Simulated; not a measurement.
## KGeF3 (model structure): optical spectrum from first principles

Wanted: where KGeF3 (model structure) starts to absorb, how strongly, and its refractive index. The cell was made here by substitution or stacking, whether or not such a phase is known. It was built so: All Pb replaced by Ge and Rb replaced by K in the Pm-3m structure of RbPbF3.

Main program and level: unnamed code; DFT, PBE, plane-wave PAW, default files, scalar-relativistic, independent-particle optical response without local fields.

### 1. The structure

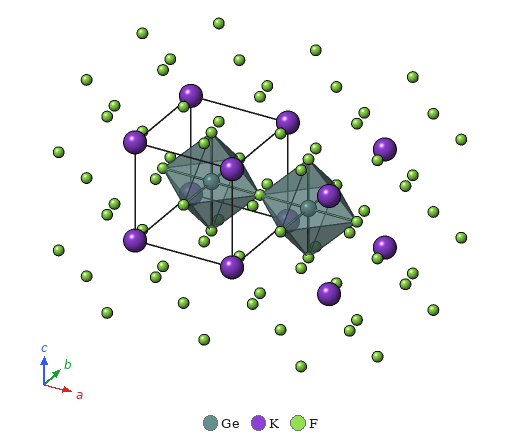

The cell as given, from a free direction (germanium teal, potassium purple, fluorine green). 2×1×1 cells are drawn. Some periodic images of atoms are drawn too.

### 2. Relaxation

Spectra hang on bond lengths, so the cell is first brought to its minimum.

This step: DFT, PBE, plane-wave PAW, default files, scalar-relativistic, relaxation.

The input, input.yaml:

```yaml
crystal:
  lattice:
    - [4.51134652, 0.0, 0.0]
    - [0.0, 4.51134652, 0.0]
    - [0.0, 0.0, 4.51134652]
  atoms:
    - { symbol: Ge, position: [0.5, 0.5, 0.5] }
    - { symbol: K, position: [0.0, 0.0, 0.0] }
    - { symbol: F, position: [0.5, 0.5, 0.0] }
    - { symbol: F, position: [0.5, 0.0, 0.5] }
    - { symbol: F, position: [0.0, 0.5, 0.5] }
kpoints:
  mp_grid: { grid: [5, 5, 5] }
scf:
  occupations: { method: fermi_dirac, width: 0.05 }
hamiltonian:
  xc: pbe
  pseudopotentials: { kind: paw }
output:
  forces: true
  stress: true
relax:
  f_tol: 0.02
  max_steps: 50
  cell: {}
```

Started as:

```sh
$ dft run input.yaml --threads 2 --pin off --max-ram 5120MiB --backend cpu --events-out ev --progress --plain --runs-dir out
```

Numbers of over 12 decimals in the logs are rounded to 6 here.

What it wrote:

```text
Engine: dft, aarch64-unknown-linux-gnu
Pseudopotentials: kind: paw
Pseudopotential: Ge, paw, valence charge 14, recommended cutoff 420 eV (normal), Ge.paw
Pseudopotential: K, paw, valence charge 9, recommended cutoff 420 eV (normal), K.paw
Pseudopotential: F, paw, valence charge 7, recommended cutoff 420 eV (normal), F.paw
Functional definition: PBE
  parameter kappa = 0.804
  parameter beta = 0.066725
  exchange = pbe_x(kappa = kappa, mu = beta*pi^2/3)
  correlation = pbe_c(beta = beta)
Crystal: 5 atoms, lattice volume = 91.816 Å³
Basis set: ecut = 420 eV, 1791 PW (Γ), exchange–correlation on 64×64×64 points (8 copies of the dense FFT grid, shifted against one another)
Bands: 27, of which v1, the nominal top of the filled ones, is band 22 counted from 1 (21 counted from 0)
Symmetry: 48 space group operations
Space group: Pm-3m (ITA 221), of the structure as read, at distance tolerance 4.5e-5 Å
k-points: 10 of 125
Non-local potential: Ge, projectors of the file, l = 0: 2, l = 1: 2, l = 2: 3, l = 3: 1
Non-local potential: K, projectors of the file, l = 0: 3, l = 1: 2, l = 2: 2
Non-local potential: F, projectors of the file, l = 0: 2, l = 1: 2, l = 2: 1
PAW form: soft (Blöchl's): semilocal exchange-correlation on the pseudo side does not see the compensation charge
PAW one-centre angular grid: Ge, 590 points (default); XC on 64 Gauss nodes
PAW one-centre angular grid: K, 110 points (default); XC on 64 Gauss nodes
PAW one-centre angular grid: F, 110 points (default); XC on 64 Gauss nodes
Initial density: superposition of atomic densities (neutral atoms: chi_scale 0, normalization atom), corrected by the library's trained network
Initial wavefunctions: pseudopotential atomic-orbital guess
Functional: x = pbe(κ = 0.804, μ = 0.219515), c = pbe(β = 0.066725)
SCF iter   1: F=—  HF=-8261.122385 eV  |F-HF|=—  |Δ(HF+E_count)|=         —  Δρ=1.80e-3  dr2=2.17e-3  ethr=1.77e-3  ⟨swp⟩=6.0  Hψ=1168  notcnv=0
preconditioner: auto → Resta (q_TF=auto, 2.413 Å⁻¹)  ε∞=2.9  [insulator: Δε(μ)=3.151 eV  Ē_g=18.446 eV  σ=0.050 eV  W_gap=1.00  n_scr=26 (ndim 8)  ℏωp=25.1 eV  f_vac=0.161  D(μ)=0.00/eV (n_scr^D=0)  ε∞_Penn≈2.9]
SCF iter   2: F=—  HF=-8261.122186 eV  |F-HF|=—  |Δ(HF+E_count)|=   1.99e-4  Δρ=9.88e-4  dr2=6.01e-4  ethr=4.93e-6  ⟨swp⟩=2.2  Hψ=561  notcnv=0
SCF iter   3: F=—  HF=-8261.122150 eV  |F-HF|=—  |Δ(HF+E_count)|=   3.54e-5  Δρ=3.67e-4  dr2=1.54e-4  ethr=1.37e-6  ⟨swp⟩=2.7  Hψ=504  notcnv=0
SCF iter   4: F=—  HF=-8261.122139 eV  |F-HF|=—  |Δ(HF+E_count)|=   1.16e-5  Δρ=1.10e-4  dr2=7.21e-6  ethr=3.50e-7  ⟨swp⟩=2.1  Hψ=375  notcnv=0
SCF iter   5: F=—  HF=-8261.122032 eV  |F-HF|=—  |Δ(HF+E_count)|=   1.07e-4  Δρ=3.16e-5  dr2=6.33e-7  ethr=1.64e-8  ⟨swp⟩=2.0  Hψ=470  notcnv=0
SCF iter   6: F=—  HF=-8261.122032 eV  |F-HF|=—  |Δ(HF+E_count)|=   1.29e-7  Δρ=2.03e-5  dr2=2.48e-7  ethr=2.27e-10  ⟨swp⟩=4.4  Hψ=973  notcnv=0
SCF iter   7: F=-8261.122032 eV  HF=-8261.122032 eV  |F-HF|=4.96e-9  |Δ(HF+E_count)|=   2.84e-7  Δρ=3.02e-6  dr2=7.67e-9  ethr=2.27e-10  ⟨swp⟩=4.0  Hψ=838  notcnv=0
SCF 1 converged in 7 iterations: F = -8261.122032 eV  dr2 = 7.67e-9
  greatest PAW one-centre occupation: 0.999 electrons in one spin orbital (limit 2), on the Ge atom at site 0 (counted from 0), in its partial waves of l = 2
relax step   1: F+E_penalty+E_count = -8261.12203167 eV  Δ(F+E_penalty+E_count) = +0.000e0 eV  max|allowed force component| = 3.387e-29 eV/Å  Δτ_max = 0.0000 Å  P = -1.898 GPa  Ω = 91.816 Å³  (7 SCF iters, dr2 threshold 1.00e-7 eV, accepted)
Crystal: 5 atoms, lattice volume = 88.924 Å³
Basis set: ecut = 420 eV, 1743 PW (Γ), exchange–correlation on 64×64×64 points (8 copies of the dense FFT grid, shifted against one another)
Initial density: handed on by an earlier stage of this run
Initial wavefunctions: those handed on with the density
iter 1 solved again at ethr=2.27e-5 eV; its pass at ethr=3.10e-3 eV (dr2=1.00e-2 eV) is discarded
SCF iter   1: F=—  HF=-8261.153535 eV  |F-HF|=—  |Δ(HF+E_count)|=         —  Δρ=2.81e-3  dr2=1.01e-2  ethr=2.27e-5  ⟨swp⟩=1.0  Hψ=1411  notcnv=0
preconditioner: auto → Resta (q_TF=auto, 2.426 Å⁻¹)  ε∞=2.9  [insulator: Δε(μ)=3.033 eV  Ē_g=18.625 eV  σ=0.050 eV  W_gap=1.00  n_scr=18 (ndim 8)  ℏωp=25.5 eV  f_vac=0.141  D(μ)=0.00/eV (n_scr^D=0)  ε∞_Penn≈2.9]
SCF iter   2: F=—  HF=-8261.150461 eV  |F-HF|=—  |Δ(HF+E_count)|=   3.07e-3  Δρ=1.75e-3  dr2=1.57e-3  ethr=2.27e-5  ⟨swp⟩=2.6  Hψ=468  notcnv=0
SCF iter   3: F=—  HF=-8261.149923 eV  |F-HF|=—  |Δ(HF+E_count)|=   5.39e-4  Δρ=5.90e-4  dr2=4.82e-4  ethr=3.56e-6  ⟨swp⟩=2.6  Hψ=442  notcnv=0
SCF iter   4: F=—  HF=-8261.149561 eV  |F-HF|=—  |Δ(HF+E_count)|=   3.61e-4  Δρ=1.26e-4  dr2=1.15e-5  ethr=1.10e-6  ⟨swp⟩=2.1  Hψ=415  notcnv=0
SCF iter   5: F=—  HF=-8261.149568 eV  |F-HF|=—  |Δ(HF+E_count)|=   6.65e-6  Δρ=3.42e-5  dr2=6.33e-7  ethr=2.61e-8  ⟨swp⟩=2.3  Hψ=450  notcnv=0
SCF iter   6: F=-8261.149568 eV  HF=-8261.149568 eV  |F-HF|=2.66e-8  |Δ(HF+E_count)|=   3.07e-7  Δρ=9.87e-6  dr2=5.85e-8  ethr=1.14e-9  ⟨swp⟩=4.0  Hψ=844  notcnv=0
SCF 2 converged in 6 iterations: F = -8261.149568 eV  dr2 = 5.85e-8
relax step   2: F+E_penalty+E_count = -8261.14956832 eV  Δ(F+E_penalty+E_count) = -2.754e-2 eV  max|allowed force component| = 9.614e-29 eV/Å  Δτ_max = 0.0000 Å  P = -0.298 GPa  Ω = 88.924 Å³  energy of the carried Pulay correction = +7.383e-3 eV  (6 SCF iters, dr2 threshold 5.00e-7 eV, accepted)
Crystal: 5 atoms, lattice volume = 88.407 Å³
iter 1 solved again at ethr=6.12e-7 eV; its pass at ethr=3.10e-3 eV (dr2=2.69e-4 eV) is discarded
SCF iter   1: F=—  HF=-8261.151671 eV  |F-HF|=—  |Δ(HF+E_count)|=         —  Δρ=5.07e-4  dr2=3.31e-4  ethr=6.12e-7  ⟨swp⟩=2.0  Hψ=1347  notcnv=0
preconditioner: auto → Resta (q_TF=auto, 2.429 Å⁻¹)  ε∞=2.9  [insulator: Δε(μ)=3.043 eV  Ē_g=18.650 eV  σ=0.050 eV  W_gap=1.00  n_scr=18 (ndim 8)  ℏωp=25.6 eV  f_vac=0.143  D(μ)=0.00/eV (n_scr^D=0)  ε∞_Penn≈2.9]
SCF iter   2: F=—  HF=-8261.151571 eV  |F-HF|=—  |Δ(HF+E_count)|=   1.01e-4  Δρ=3.16e-4  dr2=5.28e-5  ethr=6.12e-7  ⟨swp⟩=2.0  Hψ=460  notcnv=0
SCF iter   3: F=—  HF=-8261.151381 eV  |F-HF|=—  |Δ(HF+E_count)|=   1.89e-4  Δρ=1.07e-4  dr2=1.64e-5  ethr=1.20e-7  ⟨swp⟩=2.8  Hψ=499  notcnv=0
SCF iter   4: F=—  HF=-8261.151375 eV  |F-HF|=—  |Δ(HF+E_count)|=   6.37e-6  Δρ=2.37e-5  dr2=4.10e-7  ethr=3.73e-8  ⟨swp⟩=2.1  Hψ=415  notcnv=0
SCF iter   5: F=-8261.151375 eV  HF=-8261.151375 eV  |F-HF|=2.00e-8  |Δ(HF+E_count)|=   2.53e-7  Δρ=9.29e-6  dr2=4.25e-8  ethr=5.03e-10  ⟨swp⟩=4.0  Hψ=842  notcnv=0
SCF 3 converged in 5 iterations: F = -8261.151375 eV  dr2 = 4.25e-8
relax step   3: F+E_penalty+E_count = -8261.15137528 eV  Δ(F+E_penalty+E_count) = -1.807e-3 eV  max|allowed force component| = 1.155e-29 eV/Å  Δτ_max = 0.0000 Å  P = +0.014 GPa  Ω = 88.407 Å³  energy of the carried Pulay correction = +8.729e-3 eV  (5 SCF iters, dr2 threshold 2.21e-7 eV, accepted)
[...]
relax step   4: F+E_penalty+E_count = -8261.14496122 eV  Δ(F+E_penalty+E_count) = +6.414e-3 eV  max|allowed force component| = 1.028e-29 eV/Å  Δτ_max = 0.0000 Å  P = -0.161 GPa  Ω = 88.407 Å³  stress off target by 1.61e-1 GPa  SCF on the basis re-selected at this cell (its energy is not comparable with the rows above)  (6 SCF iters)
[...]
relax step   5: F+E_penalty+E_count = -8261.14574674 eV  Δ(F+E_penalty+E_count) = -7.855e-4 eV  max|allowed force component| = 7.626e-30 eV/Å  Δτ_max = 0.0000 Å  P = -0.004 GPa  Ω = 88.149 Å³  energy of the carried Pulay correction = +6.516e-4 eV  (5 SCF iters, dr2 threshold 6.48e-8 eV, accepted)
iter 1 solved again at ethr=1.24e-7 eV; its pass at ethr=3.10e-3 eV (dr2=5.44e-5 eV) is discarded
SCF iter   1: F=—  HF=-8261.144409 eV  |F-HF|=—  |Δ(HF+E_count)|=         —  Δρ=3.34e-5  dr2=1.77e-7  ethr=1.24e-7  ⟨swp⟩=2.8  Hψ=1804  notcnv=0
preconditioner: auto → Resta (q_TF=auto, 2.430 Å⁻¹)  ε∞=2.9  [insulator: Δε(μ)=3.041 eV  Ē_g=18.664 eV  σ=0.050 eV  W_gap=1.00  n_scr=18 (ndim 8)  ℏωp=25.6 eV  f_vac=0.129  D(μ)=0.00/eV (n_scr^D=0)  ε∞_Penn≈2.9]
SCF iter   2: F=—  HF=-8261.145023 eV  |F-HF|=—  |Δ(HF+E_count)|=   6.14e-4  Δρ=1.43e-5  dr2=8.11e-8  ethr=4.03e-10  ⟨swp⟩=2.0  Hψ=490  notcnv=0
SCF iter   3: F=—  HF=-8261.145023 eV  |F-HF|=—  |Δ(HF+E_count)|=   9.26e-9  Δρ=7.65e-6  dr2=8.35e-9  ethr=1.84e-10  ⟨swp⟩=2.0  Hψ=340  notcnv=0
SCF iter   4: F=—  HF=-8261.145023 eV  |F-HF|=—  |Δ(HF+E_count)|=   9.92e-9  Δρ=2.65e-6  dr2=1.12e-9  ethr=1.90e-11  ⟨swp⟩=3.0  Hψ=490  notcnv=0
SCF iter   5: F=—  HF=-8261.145023 eV  |F-HF|=—  |Δ(HF+E_count)|=  9.86e-10  Δρ=7.51e-7  dr2=1.84e-10  ethr=2.54e-12  ⟨swp⟩=2.0  Hψ=462  notcnv=0
SCF iter   6: F=-8261.145023 eV  HF=-8261.145023 eV  |F-HF|=2.36e-11  |Δ(HF+E_count)|=  8.91e-11  Δρ=2.29e-7  dr2=2.73e-11  ethr=1.00e-12  ⟨swp⟩=4.0  Hψ=849  notcnv=0
SCF 6 converged in 6 iterations: F = -8261.145023 eV  dr2 = 2.73e-11
relax step   6: F+E_penalty+E_count = -8261.14502344 eV  Δ(F+E_penalty+E_count) = +7.233e-4 eV  max|allowed force component| = 9.335e-30 eV/Å  Δτ_max = 0.0000 Å  P = -0.014 GPa  Ω = 88.149 Å³  stress off target by 1.40e-2 GPa  SCF on the basis re-selected at this cell (its energy is not comparable with the rows above)  (6 SCF iters)
basis re-selected at this cell: Δ(F+E_penalty+E_count) = +7.233e-4 eV, ΔP = -0.010 GPa vs the last step (what re-selecting the basis moved, of the pressure what is left beyond the Pulay correction that the steps carried, after the strain that the cell walked since its last selection, with what the two solves' SCF thresholds leave and, on support functions, any second-order correction that the steps lacked; it is no m [...]
SCF converged after 6 iterations
Free energy (F): -8261.145023 eV
Harris-Foulkes:  -8261.145023 eV  (|F-HF|=2.36e-11)
Internal energy: -8261.145023 eV  (E = F + TS)
E sigma→0 (E₀):  -8261.145023 eV
Fermi energy:    6.187950 eV
--- Per-component energies (eV) ---
  E_band       = -410.913241
  E_kinetic    = 980.200842
  E_local      = -5110.559114  (includes V_loc(G=0)·N_el)
  E_nonlocal   = 643.514623
  E_hartree    = 2067.511985
  E_xc         = -450.431152
  E_vxc        = -536.114033  (∫ρ·V_xc dr)
  E_paw        = -3393.718905  (= ΣΔE_a)
  E_vpaw       = -522.986399  (= ΣTr[D̂ρ^β])
  E_aug_tail   = 0.006837  (compensation charges beyond the density's cutoff)
  E_ewald      = -2997.670140
  E_smearing   = -0.000000  (= −TS)
  E_closure    = 0.000000  (closes the sum)
  Σ components = -8261.145023   (vs F -8261.145023, Δ=0.00e0)
--- Forces (eV/Å), atoms counted from 1 ---
  atom   1  Ge     0.00000000    -0.00000000     0.00000000
  atom   2  K     -0.00000000    -0.00000000    -0.00000000
  atom   3  F     -0.00000000    -0.00000000     0.00000000
  atom   4  F     -0.00000000    -0.00000000     0.00000000
  atom   5  F      0.00000000     0.00000000    -0.00000000
  max |Σ_I F_I| component: 1.51e-29 eV/Å
--- Stress (GPa, compression-positive) ---
       -0.014040      -0.000000      -0.000000
       -0.000000      -0.014040       0.000000
       -0.000000       0.000000      -0.014040
  P = ⅓ Tr σ = -0.0140 GPa (-0.140 kbar)
--- Relaxed structure (4 steps of the walk, 4 accepted, 2 SCFs on fresh bases) ---
  F+E_penalty+E_count = -8261.14502344 eV   max|allowed force component| = 9.335e-30 eV/Å   (the final SCF, on the basis selected at the relaxed cell)
  cell:  # Å, volume = 88.1486 Å³
    - [4.450462, 0, 0]
    - [0, 4.450462, 0]
    - [0, 0, 4.450462]
  atoms:
    - { symbol: Ge, position: [0.5, 0.5, 0.5] }
    - { symbol: K, position: [0, 0, 0] }
    - { symbol: F, position: [0.5, 0.5, 0] }
    - { symbol: F, position: [0.5, 0, 0.5] }
    - { symbol: F, position: [0, 0.5, 0.5] }
```

Run time: 5.2 s. Hardware: 2 threads of Arm Neoverse V1, shared host; peak memory 0.35 GiB; 9.3 s of CPU time.

Relaxation path:

```csv
step,energy less that of the first step (eV),largest force component (eV/Å),pressure (GPa),volume (Å³)
1,0.0000,0.0000,-1.90,91.82
2,-0.0275,0.0000,-0.30,88.92
3,-0.0293,0.0000,0.01,88.41
4*,-0.0229,0.0000,-0.16,88.41
5,-0.0237,0.0000,0.00,88.15
6*,-0.0230,0.0000,-0.01,88.15
```

Relaxation steps marked * repeat the geometry before them on a plane-wave basis chosen anew for their cell, so energy and pressure can jump there.

Forces are held to the 48 operations that the run works with; a distortion that breaks them can't arise in this run.

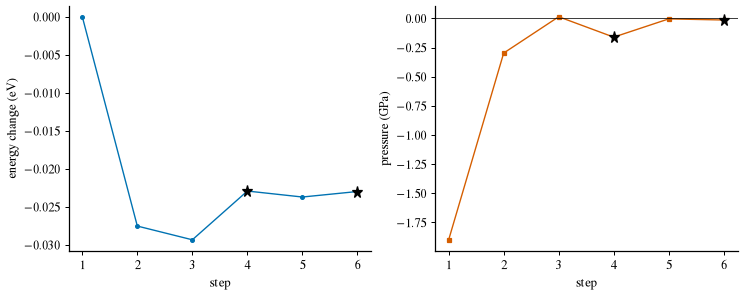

Energy and pressure along the relaxation. Stars mark steps on a basis chosen anew.

```csv
"conventional cell, symmetrised",before,after,change
a (Å),4.511,4.450,-1.3 %
b (Å),4.511,4.450,-1.3 %
c (Å),4.511,4.450,-1.3 %
volume (Å³/atom),18.36,17.63,-4.0 %
```

Final coordinates:

```xyz
5
Lattice="4.4505 0.0000 0.0000 0.0000 4.4505 0.0000 0.0000 0.0000 4.4505" Properties=species:S:1:pos:R:3 pbc="T T T"
Ge    2.2252    2.2252    2.2252
K     0.0000    0.0000    0.0000
F     2.2252    2.2252    0.0000
F     2.2252    0.0000    2.2252
F     0.0000    2.2252    2.2252
```

The relaxation ends with a pressure of -0.01 GPa.

### 3. Ground state and bands

The self-consistent density comes first; it also tells whether there is a gap, which decides the occupations and the need for a Drude term.

This step: DFT, PBE, plane-wave PAW, default files, scalar-relativistic, ground state.

The input, input.yaml:

```yaml
crystal:
  lattice:
    - [4.4504620161, 0.0, 0.0]
    - [0.0, 4.4504620161, 0.0]
    - [0.0, 0.0, 4.4504620161]
  atoms:
    - { symbol: Ge, position: [0.5, 0.5, 0.5] }
    - { symbol: K, position: [0.0, 0.0, 0.0] }
    - { symbol: F, position: [0.5, 0.5, 0.0] }
    - { symbol: F, position: [0.5, 0.0, 0.5] }
    - { symbol: F, position: [0.0, 0.5, 0.5] }
kpoints:
  mp_grid: { grid: [5, 5, 5] }
  band_path:
    path:
      - [[0.0, 0.0, 0.0], [0.0, 0.5, 0.0], [0.5, 0.5, 0.0], [0.0, 0.0, 0.0], [0.5, 0.5, 0.5], [0.0, 0.5, 0.0]]
      - [[0.5, 0.5, 0.0], [0.5, 0.5, 0.5]]
    npoints: 11
scf:
  occupations: { method: fermi_dirac, width: 0.05 }
  n_extra_bands: 9
hamiltonian:
  xc: pbe
  pseudopotentials: { kind: paw }
output:
  forces: true
  stress: true
  populations: true
  write_bands: true
```

What it wrote:

```text
[...]
Crystal: 5 atoms, lattice volume = 88.149 Å³
Basis set: ecut = 420 eV, 1743 PW (Γ), exchange–correlation on 60×60×60 points (8 copies of the dense FFT grid, shifted against one another)
Bands: 31, of which v1, the nominal top of the filled ones, is band 22 counted from 1 (21 counted from 0)
Symmetry: 48 space group operations
[...]
k-points: 10 of 125
[...]
SCF iter   1: F=—  HF=-8261.144402 eV  |F-HF|=—  |Δ(HF+E_count)|=         —  Δρ=1.58e-3  dr2=1.33e-3  ethr=1.77e-3  ⟨swp⟩=6.0  Hψ=1397  notcnv=0  defer=7
[...]
SCF iter   7: F=-8261.145023 eV  HF=-8261.145023 eV  |F-HF|=3.16e-9  |Δ(HF+E_count)|=   9.98e-8  Δρ=3.59e-6  dr2=8.50e-9  ethr=2.27e-10  ⟨swp⟩=8.3  Hψ=1335  notcnv=0
SCF 1 converged in 7 iterations: F = -8261.145023 eV  dr2 = 8.50e-9
[...]
NSCF: frozen V_eff on 68 k-points
SCF converged after 7 iterations
Free energy (F): -8261.145023 eV
[...]
Internal energy: -8261.145023 eV  (E = F + TS)
E sigma→0 (E₀):  -8261.145023 eV
Fermi energy:    6.187978 eV
[...]
--- Stress (GPa, compression-positive) ---
       -0.013984      -0.000000       0.000000
        0.000000      -0.013984       0.000000
        0.000000       0.000000      -0.013984
  P = ⅓ Tr σ = -0.0140 GPa (-0.140 kbar)
--- Band table (eV; the first three rows and the last of 10) ---
  k-point 0: bands = [... 18 lower, 0.6265, 0.6697, 0.6697, 0.6697, 8.7888, 10.6566, 10.6566, 11.0901, ... 5 higher]
  k-point 1: bands = [... 18 lower, 0.5867, 0.6437, 0.6437, 1.1812, 8.8761, 10.3417, 10.8477, 10.8477, ... 5 higher]
  k-point 2: bands = [... 18 lower, 0.5229, 0.6159, 0.6159, 2.4637, 8.0888, 10.5861, 10.5861, 11.1252, ... 5 higher]
  k-point 9: bands = [... 18 lower, 0.9267, 0.9267, 0.9661, 4.6851, 7.7260, 7.7260, 7.9899, 12.0165, ... 5 higher]
--- Löwdin populations: 5 sites ---
  site symbol       q [e]
     0     Ge     13.0566
     1      K      8.1613
     2      F      7.5514
     3      F      7.5514
     4      F      7.5514
  spilling = 0.002909 (of n_electrons = 44.000000)
```

It took 2.7 s on 2 threads; peak memory 0.37 GiB; 5.2 s of CPU time.

Read-outs, printed or worked out from the files:

- free energy: -8261.1450 eV
- Fermi energy: 6.188 eV
- gap by band count: 3.041 eV
- electrons: 44
- symmetry operations: 48
- pressure: -0.01398 GPa
- gap on the k-mesh: 3.041 eV
- volume: 88.15 Å³
- gap on the path: 1.989 eV
- least direct gap on the path: 1.989 eV

There is a gap, 1.99 eV on the path, so no carriers' term is needed. The cell is left with a pressure of 0.0 GPa after its relaxation.

Electronic bands along the path, in eV, zero at the Fermi level; v1 is the highest filled band, c1 the lowest empty one:

```csv
point,v4,v3,v2,v1,c1,c2,c3,c4
Γ,-5.56,-5.52,-5.52,-5.52,2.60,4.47,4.47,4.90
X,-5.68,-5.58,-5.58,-3.46,1.68,4.36,4.36,5.16
M,-5.78,-5.78,-5.19,-2.04,1.75,1.75,4.32,4.85
Γ,-5.56,-5.52,-5.52,-5.52,2.60,4.47,4.47,4.90
R,-5.18,-5.18,-5.18,-0.82,1.17,1.17,1.17,6.32
X,-5.68,-5.58,-5.58,-3.46,1.68,4.36,4.36,5.16
jump to M,-5.78,-5.78,-5.19,-2.04,1.75,1.75,4.32,4.85
R,-5.18,-5.18,-5.18,-0.82,1.17,1.17,1.17,6.32
```

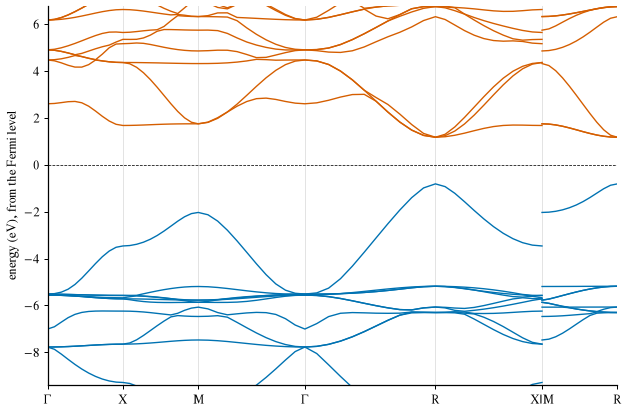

Electronic bands along the path; lines of filled and empty bands in two colours.

[end of part 1 of 2]

[Logs are printed without paths, hosts, clocks, repeated set-up lines and the standing remarks that a program may print on its own settings, such as how far it seeks lower states.]

[Hosts, paths, dates, database ids (printed as entryN), source tags and the programs' standing remarks are cut or masked in the printed files.]
